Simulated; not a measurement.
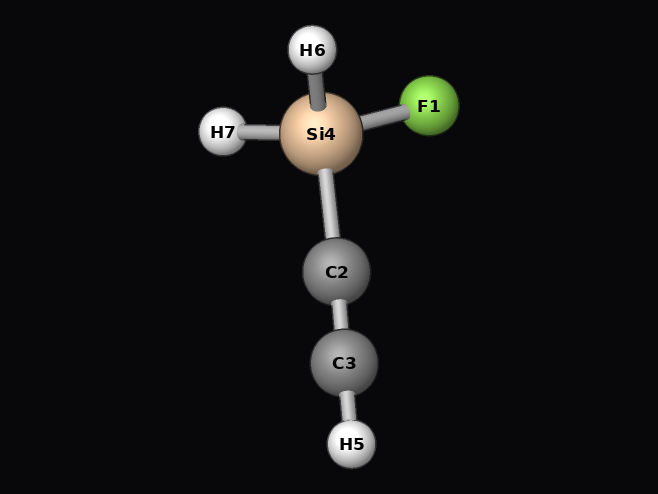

The questions are on Mulliken charges. Computed geometry: PBE0-D4/def2-TZVP optimisation. No frequency run is at hand to confirm it as a minimum. Level of theory: RKS PBE0-D4/def2-TZVP.

List the Mulliken charges.

```json
{"atom": "F1", "value (e)": "−0.31"}
{"atom": "C2", "value (e)": "−0.18"}
{"atom": "C3", "value (e)": "−0.16"}
{"atom": "Si4", "value (e)": "0.52"}
{"atom": "H5", "value (e)": "0.19"}
{"atom": "H6", "value (e)": "−0.03"}
{"atom": "H7", "value (e)": "−0.03"}
```

Mulliken values depend strongly on the basis set and can even reverse the polarity of a bond.

The PBE0-D4/def2-TZVP run behind this (7 atoms in its input) took 12 s of wall time on 2 threads of Arm Neoverse V2. The host was shared, and the program was a development build.
